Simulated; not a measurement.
**B3LYP/def2-SVP (core potential) run of CH6O3Sn (SMILES C[Sn](O)(O)O)**

What is the electronic atomisation energy of CH6O3Sn at B3LYP/def2-SVP (core potential)? 

The calculation is run with an electronic-structure code.

34 further runs of the same task are left out: 34 set aside as unsound or not needed.

### 1 The molecule

CH6O3Sn has 11 atoms, charge 0, and is taken as a singlet. As SMILES, `C[Sn](O)(O)O`. Geometry: relaxed at PBE0-D4/def2-TZVP. This is one conformer, not always the lowest.

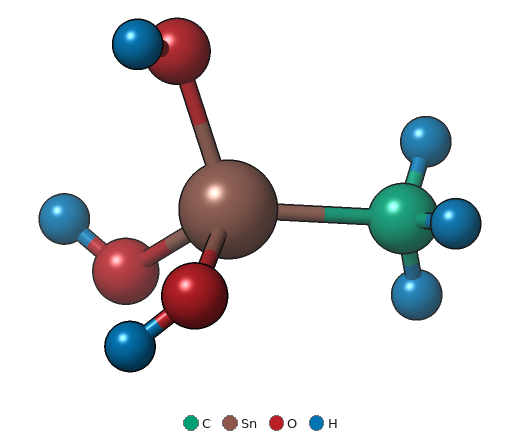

The structure, seen from a chosen angle (carbon teal, tin brown, oxygen red, hydrogen blue).

### 2 A single-point energy at B3LYP/def2-SVP (core potential)

in.yaml reads:

```yaml
crystal:
  periodic: [false, false, false]
  atoms:
    - symbol: C
      position_ang: [-1.634780, 0.821450, 0.161210]
    - symbol: Sn
      position_ang: [0.242220, -0.121540, -0.023890]
    - symbol: O
      position_ang: [0.658370, -1.274060, 1.505120]
    - symbol: O
      position_ang: [1.718000, 1.160190, -0.160160]
    - symbol: O
      position_ang: [0.358560, -1.259930, -1.614460]
    - symbol: H
      position_ang: [-1.512400, 1.751180, 0.714920]
    - symbol: H
      position_ang: [-2.026840, 1.031120, -0.832930]
    - symbol: H
      position_ang: [-2.314250, 0.158830, 0.695300]
    - symbol: H
      position_ang: [1.532360, -1.093390, 1.861260]
    - symbol: H
      position_ang: [2.293460, 0.964390, -0.904370]
    - symbol: H
      position_ang: [0.685300, -2.138250, -1.402000]
basis:
  gaussian:
    orbitals: def2-SVP
hamiltonian:
  xc: {name: B3LYP}
accuracy: high
output: {orbitals: {seedname: orbitals}}
```

Command:

```console
$ dft run in.yaml --threads 1 --pin off --max-ram 3480MiB --events-out events.jsonl --progress --plain --runs-dir runs
```

The program printed:

```text
Warning: RAYON_NUM_THREADS=1 ignored (pool sized by the plan → 1); use --threads N
Functional definition: B3LYP
  name "B3LYP"
  parameter a0 = 0.2
  parameter ax = 0.72
  parameter ac = 0.81
  exchange = (1 - a0 - ax)*slater_x + ax*b88_x + a0*exact_x
  correlation = (1 - ac)*vwn_rpa_c + ac*lyp_c
2647 factors; integrals over basis functions are off by at most 1.1e-8 eV
mean field evaluation 1: about -13086.9020 eV, gradient 9.7e1 eV
mean field evaluation 2: about -13058.4013 eV, gradient 1.5e2 eV
mean field evaluation 4: about -13104.2843 eV, gradient 7.3e0 eV
mean field evaluation 8: about -13104.5959 eV, gradient 2.1e-1 eV
mean field evaluation 16: about -13104.5960 eV, gradient 1.2e-5 eV
mean field -13104.59600419 eV, -481.5850205400 hartree, gradient 2.1e-8 eV, S^2 0.000000; 0 other end points of the search recorded, 0 dependent functions left out
reference -13104.59604922 eV, -481.5850221945 hartree; 29, 29 occupied and 83, 83 virtual orbitals, 2647 factors
Total energy: -13104.59604922 eV, -481.5850221945 hartree
```

Wall time 5.7 s (1 thread of AMD EPYC 9R45 (Zen 5), shared host); peak memory 0.51 GiB.

### 3 The C atom

molecule.yaml reads:

```yaml
basis:
  gaussian: {orbitals: def2-SVP}
crystal:
  periodic: [false, false, false]
  atoms:
    - {symbol: C, position_ang: [0.000000, 0.000000, 0.000000]}
magnetization: {spin_polarized: true, initial_magnetization: 2}
hamiltonian: {xc: {name: B3LYP}}
accuracy: high
```

Run the same way, it converges to -37.81406 Eh (log not shown).

### 4 The H atom

input.yaml reads:

```yaml
crystal:
  periodic: [false, false, false]
  atoms:
    - {symbol: H, position_ang: [0.000000, 0.000000, 0.000000]}
basis:
  gaussian: {orbitals: def2-SVP}
magnetization: {spin_polarized: true, initial_magnetization: 1}
hamiltonian: {xc: {name: B3LYP}}
accuracy: high
```

Run the same way, it converges to -0.50126 Eh (log not shown).

### 5 The O atom

in.yaml reads:

```yaml
crystal:
  periodic: [false, false, false]
  atoms:
    - symbol: O
      position_ang: [0.000000, 0.000000, 0.000000]
basis:
  gaussian:
    orbitals: def2-SVP
magnetization:
  spin_polarized: true
  initial_magnetization: 2
hamiltonian:
  xc: {name: B3LYP}
accuracy: high
```

Command:

```console
$ dft run in.yaml --threads 1 --pin off --max-ram 3480MiB --events-out events.jsonl --progress --plain --runs-dir runs
```

The program printed, shortened:

```text
Warning: RAYON_NUM_THREADS=1 ignored (pool sized by the plan → 1); use --threads N
[... 7 set-up lines as earlier in the session ...]
95 factors; integrals over basis functions are off by at most 1.2e-9 eV
mean field evaluation 1: about -2040.7572 eV, gradient 5.7e0 eV
mean field evaluation 2: about -2040.8320 eV, gradient 3.3e0 eV
mean field evaluation 4: about -2040.8746 eV, gradient 2.0e-2 eV
mean field evaluation 8: about -2040.8746 eV, gradient 1.1e-4 eV
mean field -2040.87459963 eV, -75.0007581818 hartree, gradient 3.9e-8 eV, S^2 2.002256; 0 other end points of the search recorded, 0 dependent functions left out
reference -2040.87461082 eV, -75.0007585933 hartree; 5, 3 occupied and 9, 11 virtual orbitals, 95 factors
Total energy: -2040.87461082 eV, -75.0007585933 hartree
```

Wall time 0.16 s (1 thread of AMD EPYC 9R45 (Zen 5), shared host).

### 6 The Sn atom

job.yaml reads:

```yaml
crystal:
  periodic: [false, false, false]
  atoms:
    - {symbol: Sn, position_ang: [0.000000, 0.000000, 0.000000]}
basis:
  gaussian:
    orbitals: def2-SVP
magnetization:
  spin_polarized: true
  initial_magnetization: 2
hamiltonian:
  xc: {name: B3LYP}
accuracy: high
```

Run the same way, it converges to -214.32235 Eh (log not shown).

### 7 What came out

Level: B3LYP/def2-SVP (core potential).

```
                     quantity          value
       molecule: total energy  -481.58502 Eh
        molecule: HOMO energy       -7.78 eV
        molecule: LUMO energy       -0.69 eV
      molecule: HOMO–LUMO gap        7.09 eV
         C atom: total energy   -37.81406 Eh
                 C atom: ⟨S²⟩          2.003
         H atom: total energy    -0.50126 Eh
                 H atom: ⟨S²⟩          0.750
         O atom: total energy   -75.00076 Eh
                 O atom: ⟨S²⟩          2.002
        Sn atom: total energy  -214.32235 Eh
                Sn atom: ⟨S²⟩          2.002
electronic atomisation energy      39.151 eV
```

What this shows: Taking the molecule apart into free atoms costs 39.15 eV (3778 kJ/mol), before zero-point energy and without spin-orbit coupling.
